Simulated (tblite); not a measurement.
# C2H6LiN (SMILES [Li][N](C)C), step by step

We compute energy and gradient (GFN1-xTB), then energy and gradient, then energy and forces of C2H6LiN. The setting varied is the starting guess. The job is set up through a Python script.

The calculation is run with tblite 0.8.0.

3 further runs of the same task are left out: 3 set aside as unsound or not needed.

### Step 1. Starting point

C2H6LiN: 10 atoms, total charge 0, spin state singlet. As SMILES, `[Li][N](C)C`. Geometry: relaxed at PBE0-D4/def2-TZVP.

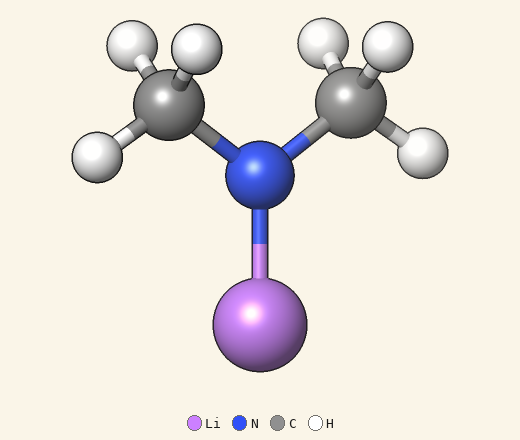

Viewed from a chosen angle; lithium purple, nitrogen blue, carbon grey, hydrogen white.

### Step 2. Energy and gradient at GFN1-xTB (run 1)

The input, job.py:

```python
import json
import numpy as np
from tblite.interface import Calculator
from tblite.interface import symbols_to_numbers

geometry = """
Li    -1.785100    -0.986400    -1.208700
N     -0.474200    -0.268400    -0.324500
C      0.116700     1.006300    -0.604200
C      0.189400    -0.858100     0.800000
H     -0.364300     1.495300    -1.462000
H      0.043400     1.715300     0.245400
H      1.197800     0.941500    -0.843100
H     -0.234300    -1.840000     1.050100
H      0.119600    -0.240700     1.718700
H      1.274100    -1.015900     0.631200
"""
lines = [l.split() for l in geometry.strip().splitlines()]
symbols = [l[0] for l in lines]
numbers = np.array(symbols_to_numbers(symbols))
positions = np.array([l[1:4] for l in lines], float) / 0.529177210903

xtb = Calculator("GFN1-xTB", numbers, positions, charge=0, uhf=0)
xtb.set("guess", 0)  # sad
res = xtb.singlepoint()

print(f"Total energy: {res.get('energy'):.8f} Eh")
eps = np.atleast_2d(res.get("orbital-energies")) * 27.211386
occ = np.atleast_2d(res.get("orbital-occupations"))
filled = occ.sum(axis=0) if eps.shape[0] == 1 else occ[0]
homo = np.nonzero(filled > 0.5)[0].max()
print("  MO   occupation   energy/eV")
for i in range(max(0, homo - 4), min(eps.shape[1], homo + 5)):
    print(f"{i + 1:4d} {filled[i]:10.4f} {eps[0, i]:12.4f}")
mu = res.get("dipole") * 2.541746
print(f"|mu|: {np.linalg.norm(mu):.4f} D, components " + " ".join(f"{c:.4f}" for c in mu))
q = res.get("charges")
g = res.get("gradient")
print("atom     charge      dE/dx        dE/dy        dE/dz   (Eh/bohr)")
for i, s in enumerate(symbols):
    print(f"{s:<2}{i + 1:<3} {q[i]:9.4f} {g[i, 0]:12.7f} {g[i, 1]:12.7f} {g[i, 2]:12.7f}")
print(f"gradient norm {np.linalg.norm(g):.6f} Eh/bohr")
out = {k: np.asarray(res.get(k)).tolist() for k in ("energy", "gradient", "charges", "dipole", "orbital-energies", "orbital-occupations")}
out.update(symbols=symbols, positions=(positions * 0.529177210903).tolist())
json.dump(out, open("results.json", "w"))
```

Run with:

```bash
python job.py
```

What it wrote:

```text
------------------------------------------------------------
  cycle        total energy    energy error   density error
------------------------------------------------------------
      1     -10.85504508737  -1.0972146E+01   6.1112540E-01
      2     -10.95773640867  -1.0269132E-01   3.2327483E-01
      3     -10.95835054253  -6.1413386E-04   9.7110910E-02
      4     -10.95956350790  -1.2129654E-03   3.4307328E-02
      5     -10.96169994448  -2.1364366E-03   3.2994126E-03
      6     -10.96171140277  -1.1458284E-05   7.0699133E-04
      7     -10.96171234267  -9.3990778E-07   1.4354336E-04
      8     -10.96171235584  -1.3163998E-08   7.9960292E-05
      9     -10.96171236152  -5.6775846E-09   4.8369122E-05
     10     -10.96171236571  -4.1940478E-09   4.1583397E-07
------------------------------------------------------------

 total:                                   0.010 sec
Total energy: -10.96171237 Eh
  MO   occupation   energy/eV
   6     2.0000     -13.2810
   7     2.0000     -12.7044
   8     2.0000     -12.0227
   9     2.0000     -10.5030
  10     2.0000      -8.4029
  11     0.0000      -6.8813
  12     0.0000      -4.6820
  13     0.0000      -4.2574
  14     0.0000      -2.4384
|mu|: 4.4343 D, components -3.3473 -1.8343 -2.2570
atom     charge      dE/dx        dE/dy        dE/dz   (Eh/bohr)
Li1      0.4330   -0.0010532   -0.0005858   -0.0007238
N 2     -0.5877    0.0220051    0.0120858    0.0148106
C 3      0.0949   -0.0162141   -0.0254013    0.0009194
C 4      0.0949   -0.0174385    0.0069546   -0.0235136
H 5     -0.0033    0.0030408    0.0021318    0.0017084
H 6     -0.0071    0.0016247    0.0027145   -0.0003778
H 7     -0.0071    0.0015240    0.0028059   -0.0002674
H 8     -0.0033    0.0030892    0.0012341    0.0024020
H 9     -0.0071    0.0017608   -0.0009915    0.0024776
H 10    -0.0071    0.0016612   -0.0009482    0.0025646
gradient norm 0.052349 Eh/bohr
```

Wall time 0.31 s (1 thread of Intel Xeon at 2.50GHz (Skylake/Cascade Lake), shared host).

### Step 3. Energy and forces at GFN1-xTB (run 2)

The input, calc.py:

```python
import json
import numpy as np
from tblite.interface import Calculator
from tblite.interface import symbols_to_numbers

geometry = """
Li    -1.785100    -0.986400    -1.208700
N     -0.474200    -0.268400    -0.324500
C      0.116700     1.006300    -0.604200
C      0.189400    -0.858100     0.800000
H     -0.364300     1.495300    -1.462000
H      0.043400     1.715300     0.245400
H      1.197800     0.941500    -0.843100
H     -0.234300    -1.840000     1.050100
H      0.119600    -0.240700     1.718700
H      1.274100    -1.015900     0.631200
"""
lines = [l.split() for l in geometry.strip().splitlines()]
symbols = [l[0] for l in lines]
numbers = np.array(symbols_to_numbers(symbols))
positions = np.array([l[1:4] for l in lines], float) / 0.529177210903

calculator = Calculator("GFN1-xTB", numbers, positions, charge=0, uhf=0)
calculator.set("guess", 1)  # eeq
res = calculator.singlepoint()

print(f"Total energy: {res.get('energy'):.8f} Eh")
eps = np.atleast_2d(res.get("orbital-energies")) * 27.211386
occ = np.atleast_2d(res.get("orbital-occupations"))
filled = occ.sum(axis=0) if eps.shape[0] == 1 else occ[0]
homo = np.nonzero(filled > 0.5)[0].max()
print("  MO   occupation   energy/eV")
for i in range(max(0, homo - 4), min(eps.shape[1], homo + 5)):
    print(f"{i + 1:4d} {filled[i]:10.4f} {eps[0, i]:12.4f}")
mu = res.get("dipole") * 2.541746
print(f"Dipole moment: {np.linalg.norm(mu):.4f} D, components " + " ".join(f"{c:.4f}" for c in mu))
q = res.get("charges")
g = res.get("gradient")
print("atom     charge      dE/dx        dE/dy        dE/dz   (Eh/bohr)")
for i, s in enumerate(symbols):
    print(f"{s:<2}{i + 1:<3} {q[i]:9.4f} {g[i, 0]:12.7f} {g[i, 1]:12.7f} {g[i, 2]:12.7f}")
print(f"gradient norm {np.linalg.norm(g):.6f} Eh/bohr")
out = {k: np.asarray(res.get(k)).tolist() for k in ("energy", "gradient", "charges", "dipole", "orbital-energies", "orbital-occupations")}
out.update(symbols=symbols, positions=(positions * 0.529177210903).tolist())
json.dump(out, open("results.json", "w"))
```

Run with:

```bash
python calc.py
```

What it wrote:

```text
------------------------------------------------------------
  cycle        total energy    energy error   density error
------------------------------------------------------------
      1     -10.45457778546  -1.0571678E+01   6.1756417E-01
      2     -10.85991140645  -4.0533362E-01   4.7921111E-01
      3     -10.92622687331  -6.6315467E-02   3.2530135E-01
      4     -10.70907349696   2.1715338E-01   3.4350543E-01
      5     -10.94911948010  -2.4004598E-01   9.5389490E-02
      6     -10.95819830311  -9.0788230E-03   5.4142904E-02
      7     -10.95812595489   7.2348213E-05   5.4969400E-02
      8     -10.96168353935  -3.5575845E-03   8.2272474E-03
      9     -10.96168032465   3.2146998E-06   4.5039265E-03
     10     -10.96169997634  -1.9651693E-05   2.6131572E-03
     11     -10.96171236291  -1.2386565E-05   2.1870526E-04
     12     -10.96171233299   2.9922271E-08   2.2286160E-04
     13     -10.96171236555  -3.2569027E-08   1.3428100E-05
------------------------------------------------------------

 total:                                   0.009 sec
Total energy: -10.96171237 Eh
  MO   occupation   energy/eV
   6     2.0000     -13.2811
   7     2.0000     -12.7044
   8     2.0000     -12.0228
   9     2.0000     -10.5030
  10     2.0000      -8.4029
  11     0.0000      -6.8813
  12     0.0000      -4.6820
  13     0.0000      -4.2574
  14     0.0000      -2.4385
Dipole moment: 4.4345 D, components -3.3474 -1.8343 -2.2571
atom     charge      dE/dx        dE/dy        dE/dz   (Eh/bohr)
Li1      0.4330   -0.0010532   -0.0005858   -0.0007238
N 2     -0.5878    0.0220050    0.0120858    0.0148105
C 3      0.0949   -0.0162139   -0.0254012    0.0009195
C 4      0.0949   -0.0174384    0.0069547   -0.0235135
H 5     -0.0033    0.0030408    0.0021320    0.0017082
H 6     -0.0071    0.0016247    0.0027145   -0.0003778
H 7     -0.0071    0.0015240    0.0028059   -0.0002673
H 8     -0.0033    0.0030891    0.0012339    0.0024021
H 9     -0.0071    0.0017608   -0.0009915    0.0024775
H 10    -0.0071    0.0016611   -0.0009482    0.0025647
gradient norm 0.052348 Eh/bohr
```

Wall time 0.33 s (1 thread of Intel Xeon at 2.50GHz (Skylake/Cascade Lake), shared host).

### Step 4. Energy and forces at GFN1-xTB (run 3)

The input, script.py:

```python
import json
import numpy as np
from tblite.interface import Calculator
from tblite.interface import symbols_to_numbers

geometry = """
Li    -1.785100    -0.986400    -1.208700
N     -0.474200    -0.268400    -0.324500
C      0.116700     1.006300    -0.604200
C      0.189400    -0.858100     0.800000
H     -0.364300     1.495300    -1.462000
H      0.043400     1.715300     0.245400
H      1.197800     0.941500    -0.843100
H     -0.234300    -1.840000     1.050100
H      0.119600    -0.240700     1.718700
H      1.274100    -1.015900     0.631200
"""
lines = [l.split() for l in geometry.strip().splitlines()]
symbols = [l[0] for l in lines]
numbers = np.array(symbols_to_numbers(symbols))
positions = np.array([l[1:4] for l in lines], float) / 0.5291772

calc = Calculator("GFN1-xTB", numbers, positions, charge=0, uhf=0)
calc.set("guess", 2)  # eeqbc
wfn = calc.singlepoint()

print(f"Energy: {wfn.get('energy'):.8f} Eh")
eps = np.atleast_2d(wfn.get("orbital-energies")) * 27.211386
occ = np.atleast_2d(wfn.get("orbital-occupations"))
filled = occ.sum(axis=0) if eps.shape[0] == 1 else occ[0]
homo = np.nonzero(filled > 0.5)[0].max()
print("  MO   occupation   energy/eV")
for i in range(max(0, homo - 4), min(eps.shape[1], homo + 5)):
    print(f"{i + 1:4d} {filled[i]:10.4f} {eps[0, i]:12.4f}")
mu = wfn.get("dipole") * 2.541746
print(f"dipole: {np.linalg.norm(mu):.4f} D, components " + " ".join(f"{c:.4f}" for c in mu))
q = wfn.get("charges")
g = wfn.get("gradient")
print("atom     charge      dE/dx        dE/dy        dE/dz   (Eh/bohr)")
for i, s in enumerate(symbols):
    print(f"{s:<2}{i + 1:<3} {q[i]:9.4f} {g[i, 0]:12.7f} {g[i, 1]:12.7f} {g[i, 2]:12.7f}")
print(f"gradient norm {np.linalg.norm(g):.6f} Eh/bohr")
out = {k: np.asarray(wfn.get(k)).tolist() for k in ("energy", "gradient", "charges", "dipole", "orbital-energies", "orbital-occupations")}
out.update(symbols=symbols, positions=(positions * 0.529177210903).tolist())
json.dump(out, open("results.json", "w"))
```

Run with:

```bash
python script.py
```

What it wrote:

```text
------------------------------------------------------------
  cycle        total energy    energy error   density error
------------------------------------------------------------
      1     -10.91622801031  -1.1033328E+01   5.5350136E-01
      2     -10.96130816019  -4.5080150E-02   3.1005045E-01
      3     -10.96153159687  -2.2343668E-04   7.7453359E-02
      4     -10.96170563274  -1.7403587E-04   2.5913871E-03
      5     -10.96171189343  -6.2606903E-06   6.0730289E-04
      6     -10.96171205004  -1.5660381E-07   4.4109186E-04
      7     -10.96171236631  -3.1627585E-07   3.0520925E-05
      8     -10.96171236751  -1.1953762E-09   1.3677817E-05
------------------------------------------------------------

 total:                                   0.008 sec
Energy: -10.96171237 Eh
  MO   occupation   energy/eV
   6     2.0000     -13.2811
   7     2.0000     -12.7044
   8     2.0000     -12.0228
   9     2.0000     -10.5031
  10     2.0000      -8.4030
  11     0.0000      -6.8813
  12     0.0000      -4.6820
  13     0.0000      -4.2574
  14     0.0000      -2.4385
dipole: 4.4345 D, components -3.3474 -1.8343 -2.2571
atom     charge      dE/dx        dE/dy        dE/dz   (Eh/bohr)
Li1      0.4330   -0.0010532   -0.0005858   -0.0007238
N 2     -0.5878    0.0220048    0.0120857    0.0148104
C 3      0.0949   -0.0162140   -0.0254012    0.0009195
C 4      0.0949   -0.0174384    0.0069546   -0.0235135
H 5     -0.0033    0.0030408    0.0021320    0.0017082
H 6     -0.0071    0.0016247    0.0027146   -0.0003778
H 7     -0.0071    0.0015241    0.0028060   -0.0002673
H 8     -0.0033    0.0030891    0.0012340    0.0024021
H 9     -0.0071    0.0017609   -0.0009915    0.0024776
H 10    -0.0071    0.0016612   -0.0009482    0.0025647
gradient norm 0.052348 Eh/bohr
```

Run time: 0.35 s. Hardware: 1 thread of Intel Xeon at 2.50GHz (Skylake/Cascade Lake), shared host.

### Step 5. Summary of results

```
                                 quantity         value
            run 1, GFN1-xTB: total energy  -10.96171 Eh
           run 1, GFN1-xTB: dipole moment        4.43 D
             run 1, GFN1-xTB: HOMO energy      -8.40 eV
             run 1, GFN1-xTB: LUMO energy      -6.88 eV
           run 1, GFN1-xTB: HOMO–LUMO gap       1.52 eV
run 1, GFN1-xTB: largest force on an atom    1.550 eV/Å
```

**Reading.** Mulliken charges (run 1, GFN1-xTB) run from -0.59 on N2 to +0.43 on Li1. The largest force (run 3, GFN1-xTB) is 1.55 eV/Å: the shape isn't a stationary point for this species at this level. The largest force (run 2, GFN1-xTB) is 1.55 eV/Å: the shape isn't a stationary point for this species at this level. The largest force (run 1, GFN1-xTB) is 1.55 eV/Å: the shape isn't a stationary point for this species at this level. Mulliken charges (run 2, GFN1-xTB) run from -0.59 on N2 to +0.43 on Li1.
